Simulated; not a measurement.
# What other settings do to the phonons of Ta2NF2 monolayer

Aim: a phonon run on Ta2NF2 monolayer at the usual settings, then tests of other inputs against it.

Program: an electronic-structure code. Level of theory: DFT PBE, scalar-relativistic, plane waves, PAW; PAW set soft_1. Results are calculated unless marked as measured.

### Step 1. The starting structure

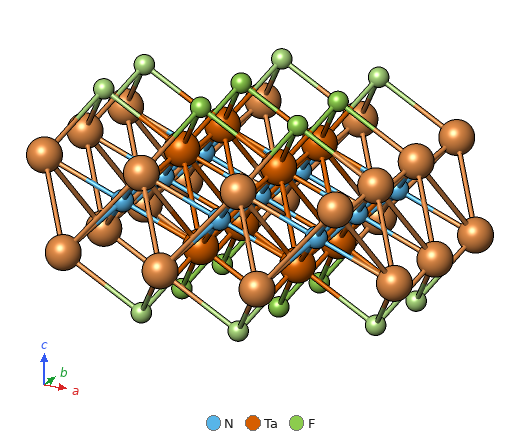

The starting structure, seen slightly off an axis (nitrogen blue, tantalum orange, fluorine green). 2×2×1 cells are drawn. Some periodic images of atoms are drawn too.

The cell holds 5 atoms: 1 N, 2 Ta and 2 F. Cell: a = 3.302 Å, b = 3.302 Å, c = 33.200 Å, α = 90.0°, β = 90.0°, γ = 120.0°. Vacuum lies along c.

### Step 2. Zone-centre response

The cell comes from relaxations at this level that are not shown. The zone centre comes first: it holds the modes that light can see, as far as symmetry allows. No field response is asked, since the mesh shows no gap.

Input file input.yaml:

```yaml
crystal:
  lattice:
    - [3.3022391433, 0.0, 0.0]
    - [-1.6511195716, 2.8598229874, 0.0]
    - [0.0, 0.0, 33.2]
  atoms:
    - { symbol: "N", position: [0.0, 0.0, 0.3012048193] }
    - { symbol: Ta, position: [0.3333333333, 0.6666666667, 0.3310625351] }
    - { symbol: Ta, position: [0.6666666667, 0.3333333333, 0.2713471035] }
    - { symbol: F, position: [0.6666666667, 0.3333333333, 0.3711747579] }
    - { symbol: F, position: [0.3333333333, 0.6666666667, 0.2312348807] }
  periodic: [true, true, false]
kpoints:
  mp_grid: { grid: [12, 12, 1] }
hamiltonian:
  xc: pbe
  pseudopotentials: { kind: paw, paw: { folder: soft_1 } }
scf:
  occupations: { method: methfessel_paxton, width: 0.2 }
output:
  eigenvalues: true
phonons:
  method: dfpt
```

Launch:

```bash
$ dft run input.yaml --threads 8 --pin off --max-ram 16384MiB --backend cpu --events-out ev --progress --plain --runs-dir out
```

Numbers of over 12 decimals in the logs are rounded to 6 here.

What it wrote:

```text
Warning: crystal.symmetry: narrowed to the stabiliser of the run's FFT grids — unitary ops 12 → 6. A phonons.method: dfpt run fills in the rows of the dynamical matrix that it does not solve by its symmetry operations, which is exact only for operations that map its FFT grids onto themselves: filled in by any other, the frequencies could depend on the order in which like atoms are typed, or, by more than the grids' own error, on where the crystal sits among the grids' points. Excluded: 6 operations. The run can therefore solve more perturbations, solve them on more k-points, or both, and cost more. [rest of the remark cut]
Engine: dft, aarch64-unknown-linux-gnu
Pseudopotentials: kind: paw
Pseudopotential: N, paw, valence charge 5, recommended cutoff 420 eV (normal), soft_1/N.paw
Pseudopotential: Ta, paw, valence charge 13, recommended cutoff 420 eV (normal), soft_1/Ta.paw
Pseudopotential: F, paw, valence charge 7, recommended cutoff 420 eV (normal), soft_1/F.paw
Functional definition: PBE
  parameter kappa = 0.804
  parameter beta = 0.066725
  exchange = pbe_x(kappa = kappa, mu = beta*pi^2/3)
  correlation = pbe_c(beta = beta)
Crystal: 5 atoms, lattice volume = 313.535 Å³
Basis set: ecut = 420 eV, 6243 PW (Γ), exchange–correlation on 48×48×450 points (8 copies of the dense FFT grid, shifted against one another)
Bands: 28, of which v1, the nominal top of the filled ones, is band 23 counted from 1 (22 counted from 0)
Symmetry: 12 space group operations
k-points: 43 of 144 (irreducible under 2 space group operations, time reversal used)
Non-local potential: N, projectors of the file, l = 0: 2, l = 1: 2, l = 2: 1
Non-local potential: Ta, projectors of the file, l = 0: 3, l = 1: 2, l = 2: 2, l = 3: 1
Non-local potential: F, projectors of the file, l = 0: 2, l = 1: 2, l = 2: 1
PAW form: soft (Blöchl's): semilocal exchange-correlation on the pseudo side does not see the compensation charge
PAW one-centre angular grid: N, 110 points (default); XC on 64 Gauss nodes
PAW one-centre angular grid: Ta, 590 points (default); XC on 64 Gauss nodes
PAW one-centre angular grid: F, 110 points (default); XC on 64 Gauss nodes
Initial density: superposition of atomic densities (neutral atoms: chi_scale 0, normalization atom)
Initial wavefunctions: pseudopotential atomic-orbital guess
Functional: x = pbe(κ = 0.804, μ = 0.219515), c = pbe(β = 0.066725)
SCF iter   1: F=—  HF=-21872.799544 eV  |F-HF|=—  |Δ(HF+E_count)|=         —  Δρ=5.56e-2  dr2=1.36e1  ethr=3.10e-3  ⟨swp⟩=10.2  Hψ=7890  notcnv=0
preconditioner: auto → LDOS  [metal: Δε(μ)=0.088 eV  Ē_g=10.245 eV  σ=0.200 eV  W_gap=0.36  n_scr=20 (ndim 8)  ℏωp=10.5 eV  f_vac=0.776  D(μ)=2.07/eV (n_scr^D=10)  β→1.0]
SCF iter   2: F=—  HF=-21870.731102 eV  |F-HF|=—  |Δ(HF+E_count)|=    2.07e0  S|Δr|=    0.00e0  Δρ=4.81e-2  dr2=5.35e0  ethr=3.10e-3  ⟨swp⟩=5.4  Hψ=4447  notcnv=0  defer=29
SCF iter   3: F=—  HF=-21869.345528 eV  |F-HF|=—  |Δ(HF+E_count)|=    1.39e0  S|Δr|=    0.00e0  Δρ=1.39e-2  dr2=3.97e-1  ethr=3.10e-3  ⟨swp⟩=4.4  Hψ=3811  notcnv=0  defer=22
SCF iter   4: F=—  HF=-21869.231658 eV  |F-HF|=—  |Δ(HF+E_count)|=   1.14e-1  S|Δr|=    0.00e0  Δρ=2.00e-3  dr2=1.17e-2  ethr=8.83e-4  ⟨swp⟩=3.0  Hψ=2542  notcnv=0  defer=22
SCF iter   5: F=—  HF=-21869.235216 eV  |F-HF|=—  |Δ(HF+E_count)|=   3.56e-3  S|Δr|=    0.00e0  Δρ=5.36e-4  dr2=1.11e-3  ethr=2.61e-5  ⟨swp⟩=3.4  Hψ=2960  notcnv=0  defer=22
SCF iter   6: F=—  HF=-21869.235065 eV  |F-HF|=—  |Δ(HF+E_count)|=   1.51e-4  S|Δr|=    0.00e0  Δρ=1.71e-4  dr2=4.95e-5  ethr=2.46e-6  ⟨swp⟩=3.5  Hψ=2630  notcnv=0  defer=22
SCF iter   7: F=—  HF=-21869.235104 eV  |F-HF|=—  |Δ(HF+E_count)|=   3.89e-5  S|Δr|=    0.00e0  Δρ=4.49e-5  dr2=5.48e-6  ethr=1.10e-7  ⟨swp⟩=3.6  Hψ=2889  notcnv=0  defer=22
SCF iter   8: F=—  HF=-21869.235111 eV  |F-HF|=—  |Δ(HF+E_count)|=   6.61e-6  S|Δr|=    0.00e0  Δρ=1.04e-5  dr2=4.38e-7  ethr=1.22e-8  ⟨swp⟩=3.7  Hψ=2916  notcnv=0  defer=22
SCF iter   9: F=—  HF=-21869.234926 eV  |F-HF|=—  |Δ(HF+E_count)|=   1.85e-4  S|Δr|=    0.00e0  Δρ=1.88e-6  dr2=1.29e-8  ethr=9.73e-10  ⟨swp⟩=3.2  Hψ=2525  notcnv=0  defer=22
SCF iter  10: F=—  HF=-21869.234926 eV  |F-HF|=—  |Δ(HF+E_count)|=   4.71e-8  S|Δr|=    0.00e0  Δρ=4.16e-7  dr2=5.01e-10  ethr=2.86e-11  ⟨swp⟩=4.0  Hψ=3029  notcnv=0  defer=22
SCF iter  11: F=-21869.234926 eV  HF=-21869.234926 eV  |F-HF|=4.73e-11  |Δ(HF+E_count)|=   1.38e-9  S|Δr|=    0.00e0  Δρ=5.61e-8  dr2=5.87e-12  ethr=1.00e-12  ⟨swp⟩=19.8  Hψ=13518  notcnv=0
SCF 1 converged in 11 iterations: F = -21869.234926 eV  dr2 = 5.87e-12
  greatest PAW one-centre occupation: 0.999 electrons in one spin orbital (limit 2), on the Ta atom at site 2 (counted from 0), in its partial waves of l = 0
DFPT response loops at Γ: preconditioner auto → none (partly filled bands, converged f_vac=0.785); β = 0.50; Broyden in place of MSR1
SCF converged after 11 iterations
Stability not checked: this state was not tested for a lower state beside it, because cold or Methfessel-Paxton smearing, or corrected tetrahedra, fill the levels in a way that the test cannot read (fill_not_monotonic; see scf.lower_state_search)
Free energy (F): -21869.234926 eV
Harris-Foulkes:  -21869.234926 eV  (|F-HF|=4.73e-11)
Internal energy: -21869.238580 eV  (E = F + TS)
E sigma→0 (E₀):  -21869.235839 eV
Entropy (-TS):   0.003654 eV (0.731 meV/atom)
Fermi energy:    -3.631481 eV
--- Per-component energies (eV) ---
  E_band       = -1158.912004
  E_kinetic    = 1316.420978
  E_local      = -128563.667431  (includes V_loc(G=0)·N_el)
  E_nonlocal   = 186.940982
  E_hartree    = 63506.809545
  E_xc         = -856.575577
  E_vxc        = -741.082600  (∫ρ·V_xc dr)
  E_paw        = -17146.852554  (= ΣΔE_a)
  E_vpaw       = -371.145725  (= ΣTr[D̂ρ^β])
  E_aug_tail   = 0.002468  (compensation charges beyond the density's cutoff)
  E_ewald      = 59687.683010
  E_smearing   = 0.003654  (= −TS)
  E_closure    = 0.000000  (closes the sum)
  Σ components = -21869.234926   (vs F -21869.234926, Δ=0.00e0)
--- Band table (eV; the first three rows and the last of 43) ---
  k-point 0: bands = [... 19 lower, -9.9953, -6.0444, -6.0444, -4.3226, -3.7445, -2.4378, -1.9890, -1.9890, ... 1 higher]
  k-point 1: bands = [... 19 lower, -9.9663, -6.2068, -5.9087, -4.1389, -3.4211, -2.6513, -2.4372, -2.0053, ... 1 higher]
  k-point 2: bands = [... 19 lower, -9.9462, -6.5309, -5.5274, -3.9715, -2.9479, -2.7529, -2.4866, -1.9666, ... 1 higher]
  k-point 42: bands = [... 19 lower, -10.0672, -6.1818, -5.5888, -3.5229, -1.8795, -1.8553, -1.3428, -0.9902, ... 1 higher]
--- Phonons (Γ-DFPT): 10 representative perturbations + reference, on 43 of 144 k-points (Σ response iterations 55) ---
  ASR residual: 9.864e-5 → 0.000e0 eV/Å²; symmetrization residual: 1.853e-5 eV/Å²
  The last average, over the group as it would stand without the narrowing to the FFT grids, took up to 6.788e-6 eV/Å² of the zone centre's force constants
  ASR residual per site (eV/Å²): 9.86e-5 4.63e-5 3.99e-5 4.46e-5 4.45e-5
  Γ frequencies (cm⁻¹): 0.00 0.00 0.00 105.08 105.08 179.66 179.66 195.44 195.44 228.06 343.36 359.18 425.94 608.53 608.53
  non-analytic LO–TO correction: not included (Born effective charges unavailable; polar crystals: no LO–TO splitting at Γ)
```

Elapsed: 66 s, on 8 threads of Arm Neoverse V2, shared host; peak memory 1.8 GiB.

In the SCF lines HF is the Harris–Foulkes energy and dr2 the Hartree energy of the density residual, in eV; the loop may stop once dr2 is under the threshold and the program's other checks hold. Hψ counts applications of the Hamiltonian.

This step gave:

```
gap on the k-mesh                                       : 0 eV
sum-rule residual before enforcement                    : 9.86e-5 eV/Å²
point group                                             : -3m
area per atom                                           : 1.889 Å²
highest optical mode at the zone centre (no LO-TO term) : 608.5 cm⁻¹
lowest optical zone-centre mode                         : 105.1 cm⁻¹
```

Patterns of degenerate modes are one choice out of their space. Modes at Γ, with each element's share of the kinetic energy:

```tsv
mode	frequency (cm⁻¹)	symmetry	N %	Ta %	F %
1	0.0	acoustic	3	87	9
2	0.0	acoustic	3	87	9
3	0.0	acoustic	3	87	9
4	105.1	Eg	0	74	26
5	105.1	Eg	0	74	26
6	179.7	Eu	0	9	91
7	179.7	Eu	0	9	91
8	195.4	Eg	0	26	74
9	195.4	Eg	0	26	74
10	228.1	A1g	0	81	19
11	343.4	A2u	9	12	79
12	359.2	A1g	0	19	81
13	425.9	A2u	88	1	12
14	608.5	Eu	96	4	0
15	608.5	Eu	96	4	0
```

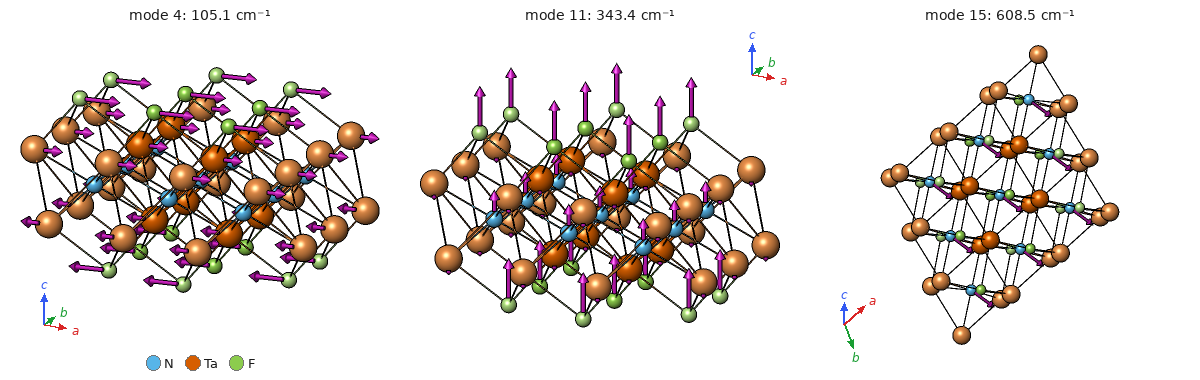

Displacement patterns of modes 4, 11 and 15 at Γ; arrows are exaggerated. 2×2×1 cells are drawn. Some periodic images of atoms are drawn too.

Before it was imposed, the acoustic sum rule was missed by 9.9e-5 eV/Å². Small misses are needed for a sound result but don't prove that mesh and cutoff are converged. The lowest optical mode is real, 105 cm⁻¹.

### Step 3. Phonons on a q mesh

Stability and thermal properties need the whole zone. Linear response on a 6×6×1 q mesh gives force constants as far as a supercell of that size would.

Edit input.yaml of step 2 so:

```diff
@@ -23 +23,10 @@
   method: dfpt
+  qmesh: [6, 6, 1]
+  temperatures: { t_max: 1000, t_step: 50 }
+  qpath:
+    path:
+      - [0.0, 0.0, 0.0]
+      - [0.5, 0.0, 0.0]
+      - [0.33333333, 0.33333333, 0.0]
+      - [0.0, 0.0, 0.0]
+    npoints: 10
```

What it wrote:

```text
[...]
Crystal: 5 atoms, lattice volume = 313.535 Å³
Basis set: ecut = 420 eV, 6243 PW (Γ), exchange–correlation on 48×48×450 points (8 copies of the dense FFT grid, shifted against one another)
Bands: 28, of which v1, the nominal top of the filled ones, is band 23 counted from 1 (22 counted from 0)
Symmetry: 12 space group operations
k-points: 19 of 144 (irreducible under 6 space group operations, time reversal used)
[...]
SCF iter   1: F=—  HF=-21872.800392 eV  |F-HF|=—  |Δ(HF+E_count)|=         —  Δρ=5.56e-2  dr2=1.36e1  ethr=3.10e-3  ⟨swp⟩=10.3  Hψ=3547  notcnv=0
[...]
SCF iter  11: F=-21869.234926 eV  HF=-21869.234926 eV  |F-HF|=3.64e-11  |Δ(HF+E_count)|=   1.25e-9  S|Δr|=    0.00e0  Δρ=4.17e-8  dr2=5.40e-12  ethr=1.00e-12  ⟨swp⟩=22.3  Hψ=5581  notcnv=0
SCF 1 converged in 11 iterations: F = -21869.234926 eV  dr2 = 5.40e-12
[...]
phonons: the bands overlap, so this run is a metal and interpolates without the dipole-dipole term. If the crystal is really an insulator or semiconductor, its LO-TO splitting is missing
NSCF: frozen V_eff on 19 k-points
WARN: eigensolver did not converge (k=1): 1 band(s) unlocked after 2 eigensolves, warm-restarted (20 sweeps on the last) at ethr=1.72e-12 eV (storage-precision floor; scheduled 1.00e-12 eV) (lowest unlocked band 27, counted from 0; max residual 5.16e-5 eV among the unlocked bands, 5.16e-5 eV over every band; other slots of this pass that fall short are told together in one closing line; warning suppressed until the next SCF loop or pass starts)
WARN: eigensolver did not converge in 4 slots of this pass, the one above among them; of largest residual over every band (k=3): 1 band(s) unlocked (lowest unlocked band 27, counted from 0; max residual 2.18e-3 eV among the unlocked bands, 2.18e-3 eV over every band); of lowest unlocked band (k=1): band 27
[...]
DFPT response loops at q = (0, 0, 0) (fractional): preconditioner auto → none (partly filled bands, converged f_vac=0.785); β = 0.50; Broyden in place of MSR1
[...]
SCF converged after 11 iterations
[...]
Free energy (F): -21869.234926 eV
[...]
Internal energy: -21869.238580 eV  (E = F + TS)
E sigma→0 (E₀):  -21869.235839 eV
Entropy (-TS):   0.003654 eV (0.731 meV/atom)
Fermi energy:    -3.631480 eV
[...]
--- Band table (eV; the first three rows and the last of 19) ---
  k-point 0: bands = [... 19 lower, -9.9953, -6.0444, -6.0444, -4.3226, -3.7445, -2.4378, -1.9890, -1.9890, ... 1 higher]
  k-point 1: bands = [... 19 lower, -9.9663, -6.2068, -5.9087, -4.1389, -3.4211, -2.6513, -2.4372, -2.0053, ... 1 higher]
  k-point 2: bands = [... 19 lower, -9.9462, -6.5309, -5.5274, -3.9715, -2.9479, -2.7529, -2.4866, -1.9666, ... 1 higher]
  k-point 18: bands = [... 19 lower, -10.1067, -5.2549, -5.2549, -5.1692, -1.5898, -1.5898, -1.2657, -0.4572, ... 1 higher]
--- Phonons (Γ-DFPT): 10 representative perturbations + reference (Σ response iterations 51) ---
  ASR residual: 6.146e-5 → 0.000e0 eV/Å²; symmetrization residual: 7.041e-6 eV/Å²
[...]
ASR residual per site (eV/Å²): 1.56e-5 6.15e-5 5.31e-5 3.47e-5 2.16e-5
[...]
--- Phonons (arbitrary-q DFPT): 7 irreducible q on the 6×6×1 mesh ---
  q = [0.0000, 0.0000, 0.0000] (star 1, of the zone-centre solve; hermiticity 5.18e-7, symmetrization 4.73e-11, taken by the last average 1.53e-7): -0.00 0.00 0.00 105.08 105.08 179.66 179.66 195.44 195.44 228.06 343.36 359.18 425.94 608.53 608.53
  q = [0.0000, 0.1667, 0.0000] (star 6, 15 solved perturbations on 78 of 144 k-point pairs; hermiticity 4.18e-7, symmetrization 1.29e-10, taken by the last average 4.25e-7): -66.28 -21.18 30.72 93.31 96.15 179.52 183.41 192.11 192.37 211.16 330.80 334.30 400.11 594.86 603.47
[...]
q = [0.1667, 0.1667, 0.0000] (star 6, 10 solved perturbations in 1110 linear systems a pass and spin channel, the states on 144 of 144 k-point pairs; hermiticity 4.32e-7, symmetrization 1.51e-10, taken by the last average 4.67e-7): -75.93 -38.75 76.69 89.63 118.76 170.98 182.61 182.97 192.99 203.32 313.21 327.29 388.50 603.86 604.72
[...]
sum rule: each row above includes the acoustic sum rule's correction from the zone centre's row sums; it moved no ω² by more than (0.70 cm⁻¹)²
  mesh force constants: q→R imaginary residual 2.93e-18; ASR residual 6.146e-5 → 0.000e0 eV/Å²; symmetrization residual 1.776e-14 eV/Å²
  interpolated dispersion: 31 rows × 15 modes
  density of states and harmonic sums: on the 24×24×1 q-mesh, interpolated from the force constants of a 6×6×1 supercell (no non-analytic term)
  largest difference from the sums on the solved wave vectors: F 2.28e-2 eV, S 2.69e-5 and C_V 4.33e-6 eV/K
  zero-point energy: 0.213823 eV/cell   skipped modes (ω ≤ 0): 126, of them read as no rigid motion or as one in doubt: 123 (2.031e0 modes/cell left out, lowest -122.48 cm⁻¹)   left out of the sums: 1.36e-1 of the cell's modes: C_V's classical limit lies that fraction below 3 k_B per atom; for a crystal, a wire or a layer, F and S can be off by more, and a phonons.interpolated_qmesh denser along its periods is the remedy for the sampling
```

Elapsed: 18 min, on 8 threads; peak memory 3.1 GiB; 2.3 h of CPU time.

This step gave:

```
sum-rule residual before enforcement                    : 6.15e-5 eV/Å²
lowest frequency on the path                            : -122.5 cm⁻¹
highest frequency on the path or at a solved wavevector : 608.5 cm⁻¹
lowest mode on the q mesh (acoustic modes at Γ apart)   : -122.5 cm⁻¹
```

Frequencies (cm⁻¹) solved at each irreducible wavevector; negative means imaginary. Frequencies by wavevector, by row:

```tsv
q in reciprocal lattice units	star	mode 1	mode 2	mode 3	mode 4	mode 13	mode 14	mode 15
0 0 0	1	0	0	0	105.1	425.9	608.5	608.5
0 0.1667 0	6	-66.3	-21.2	30.7	93.3	400.1	594.9	603.5
0 0.3333 0	6	-72.9	-35.9	94.7	101.9	397	600.5	607.5
0 -0.5 0	3	-122.5	-45.1	99.2	123.4	402	585.6	600.1
0.1667 0.1667 0	6	-75.9	-38.8	76.7	89.6	388.5	603.9	604.7
0.1667 0.3333 0	12	-101.3	-82.6	63.1	120	396.2	593.4	604.8
0.3333 0.3333 0	2	-95.2	-72.6	-72.6	141	396.1	606.6	606.6
```

Symmetry leaves 7 wavevectors to solve. The lowest mode among them, the acoustic zeros apart, lies at q = (0, -0.5, 0) and is imaginary, 122.5i cm⁻¹, so the energy falls along it.

### Step 4. Test: three SCF iterations

The change under test: three SCF iterations. The ground state may not be reached. Against the base run the input also has no q mesh.

Edit input.yaml of step 3 so:

```diff
@@ -19,2 +19,3 @@
   occupations: { method: methfessel_paxton, width: 0.2 }
+  max_iter: 3
 output:
@@ -23,10 +24 @@
   method: dfpt
-  qmesh: [6, 6, 1]
-  temperatures: { t_max: 1000, t_step: 50 }
-  qpath:
-    path:
-      - [0.0, 0.0, 0.0]
-      - [0.5, 0.0, 0.0]
-      - [0.33333333, 0.33333333, 0.0]
-      - [0.0, 0.0, 0.0]
-    npoints: 10
```

What it wrote:

```text
Warning: crystal.symmetry: narrowed to the stabiliser of the run's FFT grids — unitary ops 12 → 6. A phonons.method: dfpt run fills in the rows of the dynamical matrix that it does not solve by its symmetry operations, which is exact only for operations that map its FFT grids onto themselves: filled in by any other, the frequencies could depend on the order in which like atoms are typed, or, by more than the grids' own error, on where the crystal sits among the grids' points. Excluded: 6 operations. The run can therefore solve more perturbations, solve them on more k-points, or both, and cost more. [rest of the remark cut]
Engine: dft, aarch64-unknown-linux-gnu
Pseudopotentials: kind: paw
Pseudopotential: N, paw, valence charge 5, recommended cutoff 420 eV (normal), soft_1/N.paw
Pseudopotential: Ta, paw, valence charge 13, recommended cutoff 420 eV (normal), soft_1/Ta.paw
Pseudopotential: F, paw, valence charge 7, recommended cutoff 420 eV (normal), soft_1/F.paw
Functional definition: PBE
  parameter kappa = 0.804
  parameter beta = 0.066725
  exchange = pbe_x(kappa = kappa, mu = beta*pi^2/3)
  correlation = pbe_c(beta = beta)
Crystal: 5 atoms, lattice volume = 313.535 Å³
Basis set: ecut = 420 eV, 6243 PW (Γ), exchange–correlation on 48×48×450 points (8 copies of the dense FFT grid, shifted against one another)
Bands: 28, of which v1, the nominal top of the filled ones, is band 23 counted from 1 (22 counted from 0)
Symmetry: 12 space group operations
k-points: 43 of 144 (irreducible under 2 space group operations, time reversal used)
Non-local potential: N, projectors of the file, l = 0: 2, l = 1: 2, l = 2: 1
Non-local potential: Ta, projectors of the file, l = 0: 3, l = 1: 2, l = 2: 2, l = 3: 1
Non-local potential: F, projectors of the file, l = 0: 2, l = 1: 2, l = 2: 1
PAW form: soft (Blöchl's): semilocal exchange-correlation on the pseudo side does not see the compensation charge
PAW one-centre angular grid: N, 110 points (default); XC on 64 Gauss nodes
PAW one-centre angular grid: Ta, 590 points (default); XC on 64 Gauss nodes
PAW one-centre angular grid: F, 110 points (default); XC on 64 Gauss nodes
Initial density: superposition of atomic densities (neutral atoms: chi_scale 0, normalization atom)
Initial wavefunctions: pseudopotential atomic-orbital guess
Functional: x = pbe(κ = 0.804, μ = 0.219515), c = pbe(β = 0.066725)
SCF iter   1: F=—  HF=-21872.802971 eV  |F-HF|=—  |Δ(HF+E_count)|=         —  Δρ=5.56e-2  dr2=1.36e1  ethr=3.10e-3  ⟨swp⟩=11.9  Hψ=20361  notcnv=0
preconditioner: auto → LDOS  [metal: Δε(μ)=0.088 eV  Ē_g=10.245 eV  σ=0.200 eV  W_gap=0.36  n_scr=20 (ndim 8)  ℏωp=10.5 eV  f_vac=0.776  D(μ)=2.07/eV (n_scr^D=10)  β→1.0]
SCF iter   2: F=—  HF=-21870.737688 eV  |F-HF|=—  |Δ(HF+E_count)|=    2.07e0  S|Δr|=    0.00e0  Δρ=4.84e-2  dr2=5.42e0  ethr=3.10e-3  ⟨swp⟩=14.5  Hψ=17137  notcnv=0
SCF iter   3: F=—  HF=-21869.347508 eV  |F-HF|=—  |Δ(HF+E_count)|=    1.39e0  S|Δr|=    0.00e0  Δρ=1.42e-2  dr2=4.16e-1  ethr=3.10e-3  ⟨swp⟩=13.6  Hψ=15167  notcnv=0
Error: did not converge after 3 iterations: dr2 = 4.16e-1 (threshold 1.00e-11), under the density mixer `msr1`, which `scf.mixing.algorithm: auto` chose by the deck's other keys (type `scf.mixing.algorithm: msr1` to keep it); raise `scf.max_iter`, which need not help a stalled SCF, or adjust the mixing (`scf.mixing`) or, under a smearing, its width (`scf.occupations.width`, in either direction: another width is another result); this SCF holds its density and magnetisation to the symmetry operations that it keeps, and cannot end on a state that breaks one of them: if the state sought breaks one, re-run with `crystal.symmetry.detect: [rest of the remark cut]
```

The job ended after 3.9 s (8 threads; peak memory 0.9 GiB).

The run stopped without converging, so none of its numbers is a property of the system.

The fault put into the input: too few SCF iterations.

[end of part 1 of 2]

[Logs are printed without paths, hosts, clocks, repeated set-up lines and the standing remarks that a program may print on its own settings, such as how far it seeks lower states.]

[Hosts, paths, dates, database ids (printed as entryN), source tags and the programs' standing remarks are cut or masked in the printed files.]
